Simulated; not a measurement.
# Transmission: linear Ag chain; C set into the chain

The transmission of a linear Ag chain; C set into the chain, at zero bias (PBE). The grey steps count the channels that the perfect lead has open at each energy, the most that could pass. Both spins are treated alike.

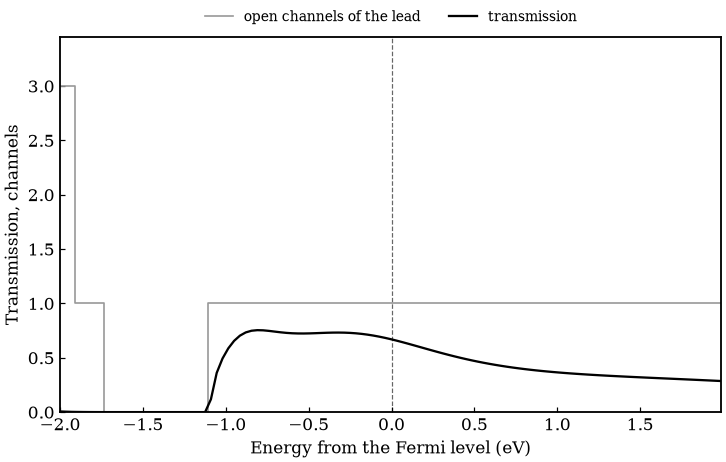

At the Fermi level the lead offers one channel for each spin, of which 0.671 gets through. That makes a conductance of 0.671 G₀ (G₀ = 2e²/h). The leads are straight, evenly spaced chains, which a free chain of such atoms needn't be.

Unless a measurement is named, the values are calculated.

The run (SCF, transmission and DOS, PBE, Ag12C, 13 atoms, k-mesh 1×1×4, cutoff 420 eV) took 46 s on 4 threads of Arm Neoverse V2, shared host.
